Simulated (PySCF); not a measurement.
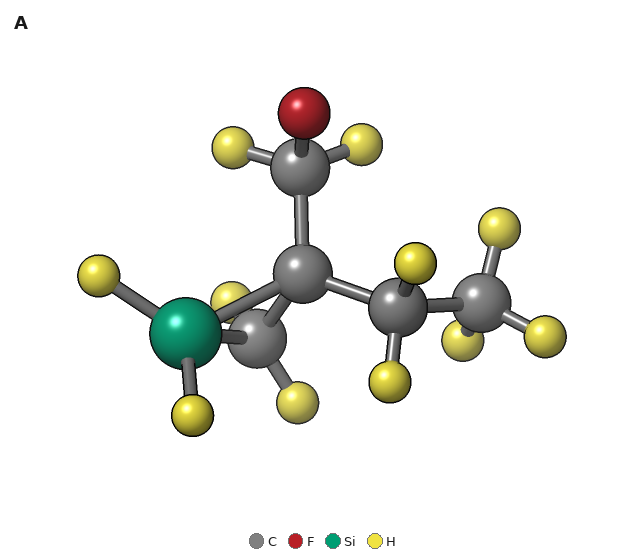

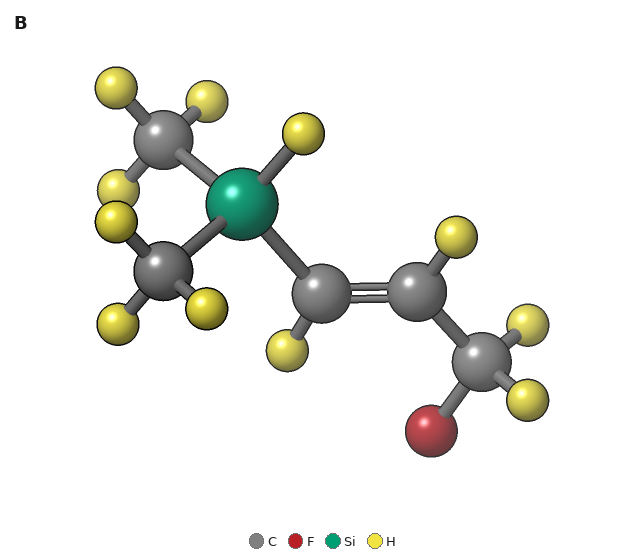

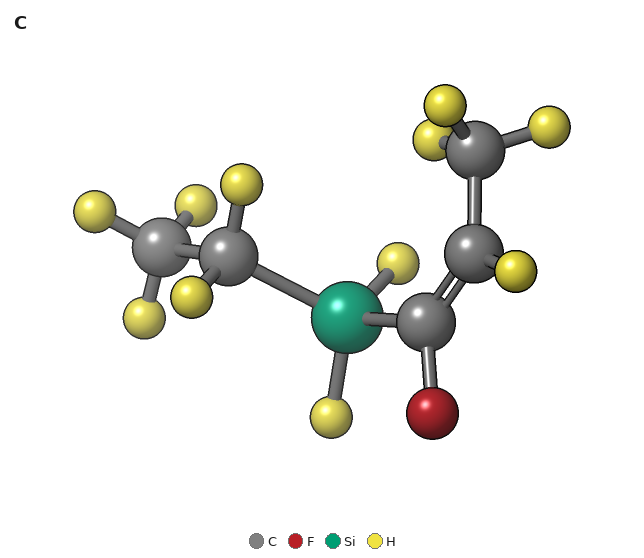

3 stationary structures of one formula. Geometries: GFN2-xTB. Electronic energies: PBE0/pcSseg-1 (PySCF 2.14.0), without zero-point energy. No frequency run is at hand to confirm each as a minimum. Each is one conformer, not always the lowest.

**Are they conformers, stereoisomers or constitutional isomers?**

They are constitutional isomers of C5H11FSi: A `CC[C@@]1(CF)C[SiH2]1`, B `C[SiH](C)/C=C/CF`, C `C/C=C(/F)[SiH2]CC`.

**Which structure is the most stable?**

B is lowest; C lies 0.518 eV above it, A lies 1.078 eV above it.

The geometry is semi-empirical. Around Si such bond lengths and angles can be off by a tenth of an ångström or more and by several degrees, and values that hang on the shape move with them.

Time and hardware: 3 timed runs behind this (PBE0/pcSseg-1 NMR shielding; inputs of 18 atoms) took 50 to 62 s of wall time each, on one thread of Arm Neoverse N1. The hosts were shared, so the times are rough.
